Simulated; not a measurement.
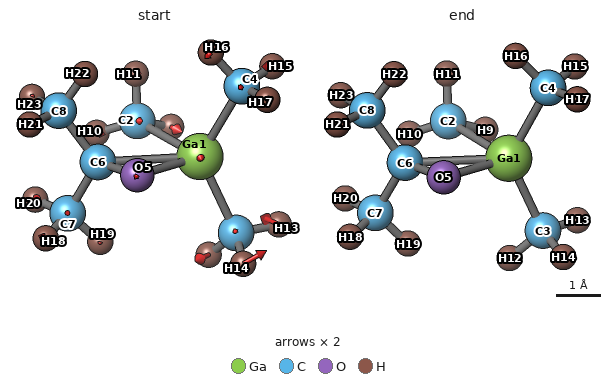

The structure of C₆H₁₅GaO before (left) and after (right) a constrained relaxation, at one scale. The red arrows give the displacements, 2 times their true length.

A ball-and-stick model, seen at a tilt.

The reaction that was planned forms Ga1–O5, C2–C6 and breaks Ga1–C2 (atoms numbered from 1 in input order).

Level of theory: RKS PBE0-D4/def2-SVP.

Input file:
```yaml
crystal:
  periodic: [false, false, false]
  atoms:
    - {symbol: Ga, position_ang: [-1.196400, -0.170200, -0.054800]}
    - {symbol: C, position_ang: [0.644900, -1.181400, -0.671400]}
    - {symbol: C, position_ang: [-2.091900, 0.751900, -1.639800]}
    - {symbol: C, position_ang: [-2.059200, -1.364000, 1.349400]}
    - {symbol: O, position_ang: [-0.182600, 1.124400, 0.909700]}
    - {symbol: C, position_ang: [0.936200, 0.677600, 0.435200]}
    - {symbol: C, position_ang: [1.574000, 1.512600, -0.649500]}
    - {symbol: C, position_ang: [1.893700, 0.084100, 1.436700]}
    - {symbol: H, position_ang: [0.072500, -1.638100, -1.497700]}
    - {symbol: H, position_ang: [1.609500, -0.955400, -1.117200]}
    - {symbol: H, position_ang: [0.794000, -1.970800, 0.071000]}
    - {symbol: H, position_ang: [-1.391200, 0.969200, -2.450700]}
    - {symbol: H, position_ang: [-2.882600, 0.118500, -2.048300]}
    - {symbol: H, position_ang: [-2.551800, 1.694500, -1.334100]}
    - {symbol: H, position_ang: [-2.483100, -2.264600, 0.900300]}
    - {symbol: H, position_ang: [-1.342400, -1.669300, 2.115100]}
    - {symbol: H, position_ang: [-2.872000, -0.832700, 1.850100]}
    - {symbol: H, position_ang: [1.776800, 2.495600, -0.222800]}
    - {symbol: H, position_ang: [0.873700, 1.644900, -1.473000]}
    - {symbol: H, position_ang: [2.506700, 1.088300, -1.010600]}
    - {symbol: H, position_ang: [2.282900, 0.906900, 2.037900]}
    - {symbol: H, position_ang: [1.361800, -0.594300, 2.100500]}
    - {symbol: H, position_ang: [2.726600, -0.427800, 0.964300]}
basis:
  gaussian: {orbitals: def2-SVP}
hamiltonian: {xc: pbe0, dispersion: d4}
relax: {f_tol: 0.04, max_steps: 150, escape_saddle: false, constraints: [{distance: [0, 4]}, {distance: [1, 5]}, {distance: [0, 1]}]}
```

Command:
```bash
dft run in.yaml --threads 4 --pin off --events-out ev --progress --plain --max-ram 46080MiB --backend cuda --devices 0, --max-vram 37GiB
```

Question: What changed between the two?

Answer: Over 10 accepted moves (11 points after the start) the energy falls by 13.4 kJ/mol. The largest force component left free by the constraints goes from 0.78 to 0.018 eV/Å. The line search rejected the trial step at point 5 of the run, counted from 0. The forces were under the threshold at step 6 (counted from 0), but the run went on from there. The largest move after the best rigid fit is that of H13, 0.36 Å. Largest moves by element: H 0.36 Å, Ga 0.10 Å, C 0.09 Å, O 0.06 Å. Among the contacts that change: Ga1–C3 2.041 → 1.968 Å, Ga1–C6 2.347 → 2.374 Å, C2–H10 1.086 → 1.096 Å, O5–C6 1.295 → 1.301 Å. Among the angles between lasting bonds that change: Ga1–C2–H9 88.0° → 82.8°, C2–Ga1–C4 106.3° → 102.2°, C4–Ga1–O5 105.9° → 109.1°. The run took about 18 s of wall time on a shared GPU.

Hardware used: one NVIDIA H100 GPU, with 4 threads of AMD EPYC 7R13. The host and GPU were shared with other jobs. The program was a development build.
